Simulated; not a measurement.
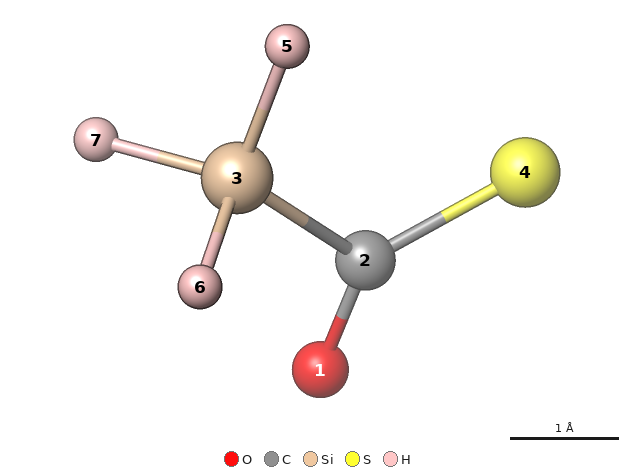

Orthographic view. Depth is shown by fading: the farther an atom, the more it takes the colour of the background. The species has charge −1 and is a spin singlet. The geometry was computed by an optimisation with PBE0-D4/def2-TZVPD. No frequency run is at hand to confirm it as a minimum.

Give the geometry as a Z-matrix, atoms in numerical order, with these reference atoms: 2 to 1; 3 to 2, 1; 4 to 2, 1, 3; 5 to 3, 2, 1; 6 to 3, 5, 2; 7 to 3, 5, 6.

```
O  
C    1   1.231
Si   2   1.921   1   115.0
S    2   1.707   1   129.1   3  -179.9
H    3   1.493   2   117.3   1   179.1
H    3   1.501   5   106.5   2   124.1
H    3   1.501   5   106.5   6   111.7
```

The PBE0-D4/def2-TZVPD run behind this (7 atoms in its input) took 34 s of wall time on 2 threads of Arm Neoverse V2. The host was shared, and the program was a development build.
